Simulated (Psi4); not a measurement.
**SiH2O2 (SMILES O[Si]O): B3LYP/6-31G(d) (spherical functions)**

Aim: the energy change on altering one bond length of SiH2O2 at B3LYP/6-31G* (spherical functions), from 2 runs. Input form: a Python script.

The results are computed with Psi4 1.11.

2 further runs of the same task are left out: 2 set aside as unsound or not needed.

### 1 The molecule

SiH2O2 has 5 atoms, charge 0, and is taken as a singlet. As SMILES, `O[Si]O`. Geometry: relaxed at PBE0-D4/def2-TZVP. This is one conformer, not always the lowest.

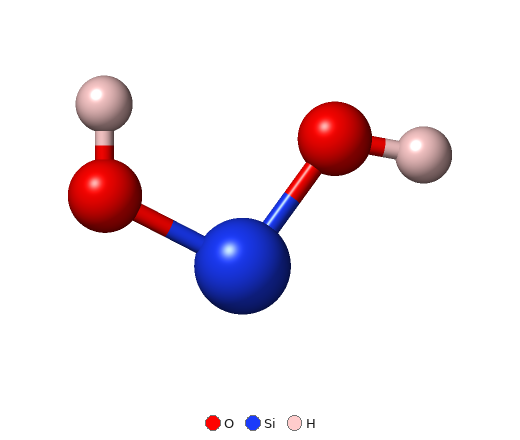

The structure, seen from a chosen angle (oxygen red, silicon blue, hydrogen pink).

### 2 A single-point energy at B3LYP/6-31G(d) (spherical functions)

run.py reads:

```python
import psi4

psi4.set_memory('2200 MB')
psi4.set_num_threads(1)
psi4.set_output_file('output.dat', False)

molecule = psi4.geometry("""
O     -1.443200    -0.105600    -0.275000
Si    -0.212000    -0.791300     0.567700
O      1.036000     0.187500     0.068600
H     -1.231900     0.648900    -0.836100
H      1.901100    -0.013100     0.433400
symmetry c1
""")

psi4.set_options({
    'basis': '6-31G*',
    'puream': True,
    'e_convergence': 1e-09,
    'd_convergence': 1e-08,
    'scf_type': 'pk',
    'dft_radial_points': 99,
    'dft_spherical_points': 590,
})

energy_value, wavefunction = psi4.energy('b3lyp', return_wfn=True)
print(f'b3lyp energy: {energy_value:.10f} Eh')
for k, v in sorted(psi4.core.scalar_variables().items()):
    print(f'{k:45s} {v:18.10f}')
```

The run is started by

```bash
$ python run.py
```

output.dat:

```text
Psi4 1.11 release

   => Loading Basis Set <=

    Name: 6-31G*
    Role: ORBITAL
    Keyword: BASIS

         ---------------------------------------------------------
                                   SCF
                              RKS Reference
                        1 Threads,   2098 MiB Core
         ---------------------------------------------------------

  ==> Geometry <==

    Molecular point group: c1
    Full point group: C1

    Geometry (in Angstrom), charge = 0, multiplicity = 1:

       Center              X                  Y                   Z               Mass
    ------------   -----------------  -----------------  -----------------  -----------------
         O           -1.253310611428     0.220095381311    -0.471431543937    15.994914619570
         SI          -0.022110611428    -0.465604618689     0.371268456063    27.976926534650
         O            1.225889388572     0.513195381311    -0.127831543937    15.994914619570
         H           -1.042010611428     0.974595381311    -1.032531543937     1.007825032230
         H            2.090989388572     0.312595381311     0.236968456063     1.007825032230

  Running in c1 symmetry.

  Rotational constants: A =      0.88367  B =      0.29831  C =      0.22302 [cm^-1]
  Rotational constants: A =  26491.62964  B =   8942.99920  C =   6685.96318 [MHz]
  Nuclear repulsion =  103.646253627355790

  Charge       = 0
  Multiplicity = 1
  Electrons    = 32
  Nalpha       = 16
  Nbeta        = 16

  ==> Algorithm <==

  SCF Algorithm Type is PK.
  DIIS enabled.
  MOM disabled.
  Fractional occupation disabled.
  Guess Type is SAD.
  Energy threshold   = 1.00e-09
  Density threshold  = 1.00e-08
  Integral threshold = 1.00e-12

  ==> Primary Basis <==

  Basis Set: 6-31G*
    Blend: 6-31G*
    Number of shells: 24
    Number of basis functions: 50
    Number of Cartesian functions: 53
    Spherical Harmonics?: true
    Max angular momentum: 2

  ==> DFT Potential <==

   => LibXC <=

    Version 7.1.2

   => Composite Functional: B3LYP <=

    B3LYP Hyb-GGA Exchange-Correlation Functional

    Deriv               =              1
    GGA                 =           TRUE
    Meta                =          FALSE

    Exchange Hybrid     =           TRUE
    MP2 Hybrid          =          FALSE

   => Exchange Functionals <=

    0.0800   Slater exchange
    0.7200         Becke 88

   => Exact (HF) Exchange <=

    0.2000               HF

   => Correlation Functionals <=

    0.1900   Vosko, Wilk & Nusair (VWN5_RPA)
    0.8100   Lee, Yang & Parr

   => LibXC Density Thresholds  <==

    XC_HYB_GGA_XC_B3LYP:  1.00E-15

   => Molecular Quadrature <=

    Radial Scheme          =       TREUTLER
    Pruning Scheme         =           NONE
    Nuclear Scheme         =       TREUTLER

    Blocking Scheme        =         OCTREE
    BS radius alpha        =              1
    Pruning alpha          =              1
    Radial Points          =             99
    Spherical Points       =            590
    Total Points           =         279955
    Total Blocks           =           2085
    Max Points             =            256
    Max Functions          =             50
    Weights Tolerance      =       1.00E-15

  ==> Integral Setup <==

  Using in-core PK algorithm.
   Calculation information:
      Number of atoms:                   5
      Number of AO shells:              24
      Number of primitives:             65
      Number of atomic orbitals:        53
      Number of basis functions:        50

      Integral cutoff                 1.00e-12
      Number of threads:                 1

  Performing in-core PK
  Using 1626900 doubles for integral storage.
  We computed 43809 shell quartets total.
  Whereas there are 45150 unique shell quartets.

  ==> DiskJK: Disk-Based J/K Matrices <==

    J tasked:                  Yes
    K tasked:                  Yes
    wK tasked:                  No
    Memory [MiB]:             1214
    Schwarz Cutoff:          1E-12

  Cached 100.0% of DFT collocation blocks in 0.350 [GiB].

  Minimum eigenvalue in the overlap matrix is 3.7265074312E-02.
  Reciprocal condition number of the overlap matrix is 9.6389736706E-03.
    Using symmetric orthogonalization.

  ==> Pre-Iterations <==

  SCF Guess: Superposition of Atomic Densities via on-the-fly atomic UHF (no occupation information).

   -------------------------
    Irrep   Nso     Nmo
   -------------------------
     A         50      50
   -------------------------
    Total      50      50
   -------------------------

  ==> Iterations <==

                        Total Energy        Delta E     RMS |[F,P]|

   @RKS iter SAD:  -440.62489981049112   -4.40625e+02   0.00000e+00
   @RKS iter   1:  -440.87755141156401   -2.52652e-01   1.79482e-02 DIIS/ADIIS
   @RKS iter   2:  -440.22786355119956    6.49688e-01   3.05367e-02 DIIS/ADIIS
   @RKS iter   3:  -441.18042247119291   -9.52559e-01   1.84329e-03 DIIS/ADIIS
   @RKS iter   4:  -441.18437914906525   -3.95668e-03   6.54426e-04 DIIS/ADIIS
   @RKS iter   5:  -441.18471038457614   -3.31236e-04   4.08016e-04 DIIS/ADIIS
   @RKS iter   6:  -441.18487333842256   -1.62954e-04   4.49460e-05 DIIS
   @RKS iter   7:  -441.18487562817415   -2.28975e-06   6.96278e-06 DIIS
   @RKS iter   8:  -441.18487567831323   -5.01391e-08   6.88257e-07 DIIS
   @RKS iter   9:  -441.18487567896904   -6.55803e-10   8.78671e-08 DIIS
   @RKS iter  10:  -441.18487567898029   -1.12550e-11   1.29094e-08 DIIS
   @RKS iter  11:  -441.18487567898023    5.68434e-14   2.99522e-09 DIIS
  Energy and wave function converged.

  ==> Post-Iterations <==

   Electrons on quadrature grid:
      Ntotal   =   32.0000004167 ; deviation = 4.167e-07

    Orbital Energies [Eh]
    ---------------------

    Doubly Occupied:

       1A    -66.147120     2A    -19.151809     3A    -19.146991
       4A     -5.299473     5A     -3.659746     6A     -3.657623
       7A     -3.653741     8A     -1.020736     9A     -0.994175
      10A     -0.564815    11A     -0.522164    12A     -0.397887
      13A     -0.367908    14A     -0.360483    15A     -0.324832
      16A     -0.246634

    Virtual:

      17A     -0.036595    18A      0.028750    19A      0.057606
      20A      0.124515    21A      0.137602    22A      0.221046
      23A      0.248797    24A      0.349588    25A      0.365594
      26A      0.561050    27A      0.609898    28A      0.613849
      29A      0.769323    30A      0.822677    31A      0.867401
      32A      0.943474    33A      0.952434    34A      0.977850
      35A      0.990909    36A      1.042220    37A      1.154608
      38A      1.223026    39A      1.410958    40A      1.490428
      41A      1.724712    42A      1.736362    43A      1.788300
      44A      1.907687    45A      1.931074    46A      1.962479
      47A      2.382330    48A      2.428498    49A      2.538823
      50A      2.655390

    Final Occupation by Irrep:
              A
    DOCC [    16 ]
    NA   [    16 ]
    NB   [    16 ]

  @RKS Final Energy:  -441.18487567898023

   => Energetics <=

    Nuclear Repulsion Energy =            103.6462536273557902
    One-Electron Energy =                -816.1671014014223147
    Two-Electron Energy =                 302.7537807647742625
    DFT Exchange-Correlation Energy =     -31.4178086696879575
    Empirical Dispersion Energy =           0.0000000000000000
    VV10 Nonlocal Energy =                  0.0000000000000000
    Total Energy =                       -441.1848756789802337

Computation Completed

Properties will be evaluated at   0.000000,   0.000000,   0.000000 [a0]

Properties computed using the SCF density matrix

 Multipole Moments:

 ------------------------------------------------------------------------------------
     Multipole            Electronic (a.u.)      Nuclear  (a.u.)        Total (a.u.)
 ------------------------------------------------------------------------------------

 L = 1.  Multiply by 2.5417464519 to convert [e a0] to [Debye]
 Dipole X            :         -0.2694418            0.9827718            0.7133300
 Dipole Y            :         -0.8772495            1.2000747            0.3228252
 Dipole Z            :          0.6462176           -0.7406014           -0.0943839
 Magnitude           :                                                    0.7886470

 ------------------------------------------------------------------------------------

	total time  =          8 seconds =       0.13 minutes
```

Standard output:

```text
b3lyp energy: -441.1848756790 Eh
CURRENT ENERGY                                   -441.1848756790
CURRENT REFERENCE ENERGY                         -441.1848756790
DD SOLVATION ENERGY                                 0.0000000000
DFT FUNCTIONAL TOTAL ENERGY                      -441.1848756790
DFT TOTAL ENERGY                                 -441.1848756790
DFT VV10 ENERGY                                     0.0000000000
DFT XC ENERGY                                     -31.4178086697
GRID ELECTRONS ALPHA                               16.0000002083
GRID ELECTRONS BETA                                16.0000002083
GRID ELECTRONS TOTAL                               32.0000004167
NUCLEAR REPULSION ENERGY                          103.6462536274
ONE-ELECTRON ENERGY                              -816.1671014014
PCM POLARIZATION ENERGY                             0.0000000000
PE ENERGY                                           0.0000000000
SCF ITERATION ENERGY                             -441.1848756790
SCF ITERATIONS                                     11.0000000000
SCF TOTAL ENERGY                                 -441.1848756790
TWO-ELECTRON ENERGY                               302.7537807648
XC GRID RADIAL POINTS                              99.0000000000
XC GRID SPHERICAL POINTS                          590.0000000000
XC GRID TOTAL POINTS                           279955.0000000000
```

It took 9.3 s on 1 thread of Intel Xeon Platinum 8259CL at 2.50GHz (Skylake/Cascade Lake), shared host; peak memory 0.59 GiB.

[end of part 1 of 2]
